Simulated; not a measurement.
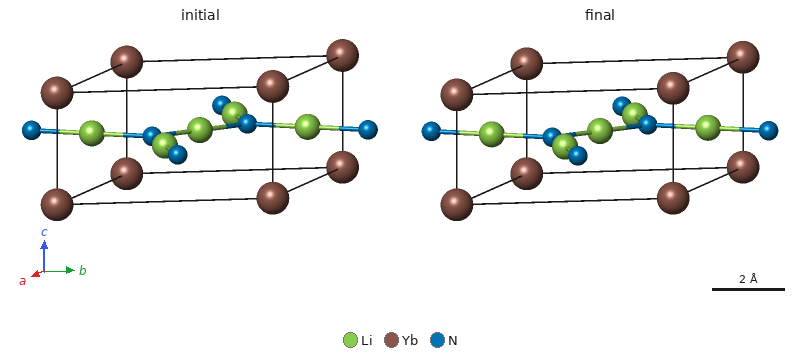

The structure of a crystal of Li₃YbN₂ (a generated structure, set up in P6/mmm) before (left) and after (right) a relaxation, at one scale.

The picture is a ball-and-stick view of the cell of the calculation, seen slightly off an axis.

Theory: DFT PBE, scalar-relativistic, plane waves, PAW.

Input file:
```yaml
crystal:
  lattice:
    - [6.1747722175, 0.0, 0.0]
    - [-3.0873861088, 5.347509603, 0.0]
    - [0.0, 0.0, 3.1679749325]
  atoms:
    - { symbol: Li, position: [0.5, 0.0, 0.5] }
    - { symbol: Li, position: [0.0, 0.5, 0.5] }
    - { symbol: Li, position: [0.5, 0.5, 0.5] }
    - { symbol: Yb, position: [0.0, 0.0, 0.0] }
    - { symbol: "N", position: [0.3333333333, 0.6666666667, 0.5] }
    - { symbol: "N", position: [0.6666666667, 0.3333333333, 0.5] }
basis:
  ecutwfc: 420
kpoints:
  mp_grid: { grid: [6, 6, 12] }
hamiltonian:
  xc: pbe
scf:
  occupations: { method: gaussian, width: 0.1 }
output:
  forces: true
  stress: true
  eigenvalues: true
relax:
  adjacent_minimum: "off"
  f_tol: 0.01
  max_steps: 80
  cell: { stress_tol: 0.05 }
```

Run as
```bash
dft run input.yaml --threads 1 --pin off --max-ram 2048MiB --backend cpu --events-out ev --progress --plain --runs-dir out
```

What changed between the two?

Answer. After 3 accepted moves (4 points after the start) the energy has fallen by 0.6 meV per atom. All forces vanish by symmetry, so only the cell relaxes. The pressure goes from −0.06 to −0.01 GPa. At 1 point the geometry stayed and the basis and grid were re-selected for the new cell (energy shift of 0.2 meV per atom at most each time). No atom moves by more than 0.005 Å relative to the cell. The volume changes by −1.2 %, with a = b 6.175 → 6.189 Å (+0.2 %), c 3.168 → 3.116 Å (−1.6 %). Some distances before and after: Yb4–Yb4 3.168 → 3.116 Å, Li1–N5 1.783 → 1.787 Å. The space group stays P6/mmm (No. 191).

Limits of the set-up: 4f states are treated without a Hubbard U.

Cost: the PBE cell relaxation behind this (6 atoms in its input) took 42 s on one thread of Arm Neoverse V2, with a peak memory of 0.45 GiB. The host was shared, and the program was a development build.
